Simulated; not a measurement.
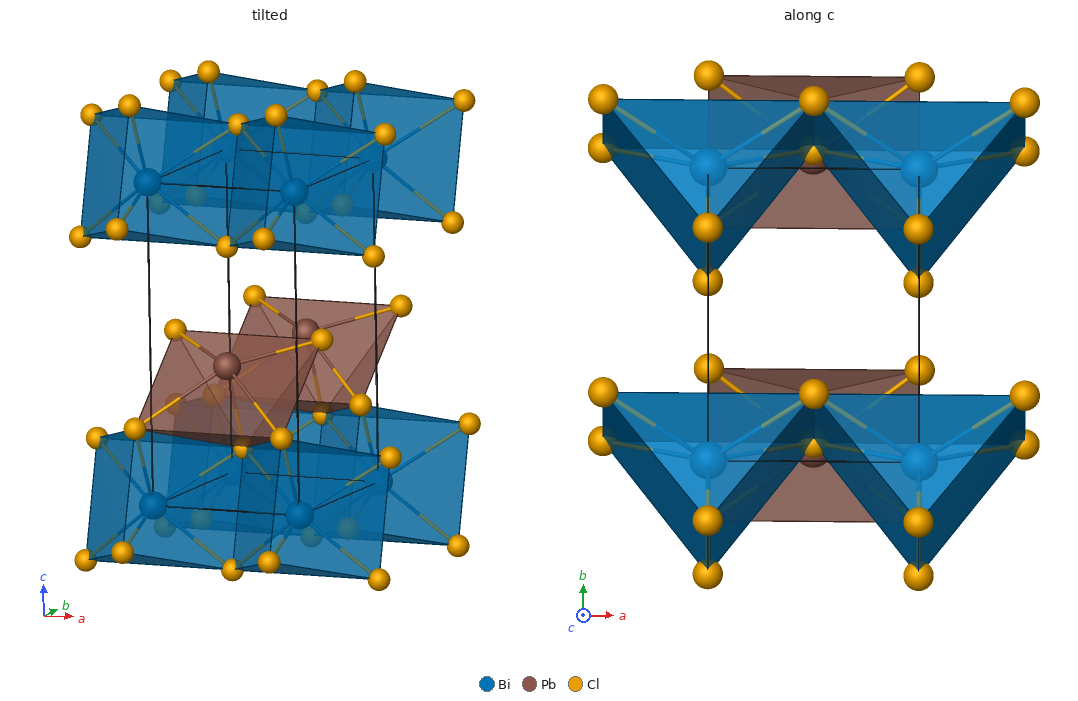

A polyhedral rendering, viewed slightly off an axis and along the c axis. The edges of the unit cell are marked. A few atoms beyond the faces are included.

BiPbCl5, a = 4.353 Å, b = 6.057 Å, c = 9.127 Å, α = 92.64°, β = 90.03°, γ = 90.47°. The structure comes from a structure type filled with these elements by a generator (whether the compound takes this form wasn't checked). Earlier steps of the study may have refined or changed the cell and positions. A calculation with the program used it as input.

This one geometry was computed with an electronic-structure code (DFT, plane waves, PAW) at three levels of theory: PBE, PBE with spin-orbit coupling and r2SCAN.

How does the band gap change with the level of theory?

Answer. PBE with spin-orbit coupling: a gap of 2.36 eV, indirect; PBE: a gap of 3.23 eV, indirect; r2SCAN: a gap of 3.61 eV, indirect.

Collect the results in a table.

Answer.
| level | cutoff (eV) | k-mesh of the run's cell | gap (eV) | pressure (GPa) |
| --- | --- | --- | --- | --- |
| PBE | 420 | 6×4×4 | 3.23 | 0.0 |
| PBE with spin-orbit coupling | 420 | 6×4×4 | 2.36 | 0.1 |
| r2SCAN | 500 | 6×4×4 | 3.61 | -1.0 |

Gaps are taken on the k-mesh, the band path or extra points of each run.

Wall-clock times with 7 atoms in the input: PBE single point, 89 s; r2SCAN single point, 2.6 min; PBE single point with spin-orbit coupling, 3.4 min. They ran on 4 threads of Arm Neoverse V2. The times give a sense of scale, and aren't a controlled comparison. The hosts were shared, so the times are rough. The program was a development build.
